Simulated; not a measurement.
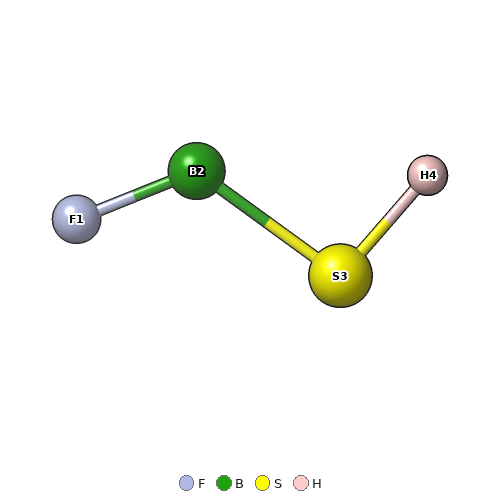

The system is BFHS, SMILES F[B]S, spin multiplicity 2; the picture shows the reference structure. The first coordinate is: angle F1–B2–S3; the second: dihedral F1–B2–S3–H4. Nothing is relaxed (all other coordinates rigid). The grid has 11 × 10 points; 66 points were computed and 44 follow by symmetry. Points are written as (first, second). All energies are given in eV relative to the lowest grid point. Energies and slopes of some neighbouring points disagree (a jump in structure or state, or too coarse a mesh). Theory: UKS wB97X-V/def2-SVP.

Its coordinates:

```tsv
atom	x (Å)	y (Å)	z (Å)
F	0.7857	-0.5066	1.6192
B	0.5076	0.1782	0.5346
S	-0.6923	-0.3941	-0.6762
H	-0.5455	0.6621	-1.4980
```

Range: angle F1–B2–S3 from 87.1 to 157.1°; dihedral F1–B2–S3–H4 from −180 to 144°.

What will the energy surface look like?

Answer. The lowest grid point is at (122.1°, −180°). Some other grid points that lie below all their computed neighbours, which need not make them true minima: (122.1°, 0°) (0.048 eV higher). The highest grid point, (87.1°, −72°), lies 2.27 eV above the lowest.

| dihedral F1–B2–S3–H4 ↓, angle F1–B2–S3 → | 87.1 | 94.1 | 101.1 | 108.1 | 115.1 | 122.1 | 129.1 | 136.1 | 143.1 | 150.1 | 157.1 |
| --- | --- | --- | --- | --- | --- | --- | --- | --- | --- | --- | --- |
| 144 | 1.68 | 1.05 | 0.62 | 0.36 | 0.21 | 0.15 | 0.18 | 0.28 | 0.44 | 0.65 | 0.89 |
| 108 | 2.22 | 1.49 | 1.01 | 0.70 | 0.52 | 0.45 | 0.47 | 0.57 | 0.74 | 0.96 | 1.21 |
| 72 | 2.27 | 1.54 | 1.04 | 0.72 | 0.54 | 0.47 | 0.48 | 0.57 | 0.72 | 0.93 | 1.17 |
| 36 | 1.96 | 1.23 | 0.75 | 0.44 | 0.26 | 0.19 | 0.21 | 0.29 | 0.44 | 0.63 | 0.86 |
| 0 | 1.86 | 1.09 | 0.59 | 0.28 | 0.11 | 0.05 | 0.07 | 0.16 | 0.31 | 0.51 | 0.75 |
| −36 | 1.96 | 1.23 | 0.75 | 0.44 | 0.26 | 0.19 | 0.21 | 0.29 | 0.44 | 0.63 | 0.86 |
| −72 | 2.27 | 1.54 | 1.04 | 0.72 | 0.54 | 0.47 | 0.48 | 0.57 | 0.72 | 0.93 | 1.17 |
| −108 | 2.22 | 1.49 | 1.01 | 0.70 | 0.52 | 0.45 | 0.47 | 0.57 | 0.74 | 0.96 | 1.21 |
| −144 | 1.68 | 1.05 | 0.62 | 0.36 | 0.21 | 0.15 | 0.18 | 0.28 | 0.44 | 0.65 | 0.89 |
| −180 | 1.38 | 0.80 | 0.42 | 0.17 | 0.04 | 0.00 | 0.04 | 0.14 | 0.30 | 0.51 | 0.77 |

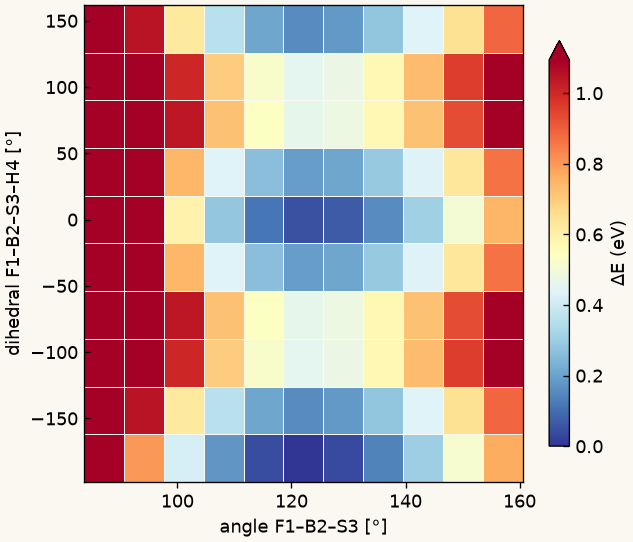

The picture shows one coloured cell a grid point, one colour for all values above the top of the scale.

Each point was launched as `dft run input.yaml --threads 1 --pin off --max-ram 2560MiB --backend cpu --events-out ev --progress --plain --runs-dir out`. The whole map (66 points run) took 9.3 min on 1 thread of Arm Neoverse V1 (shared host).
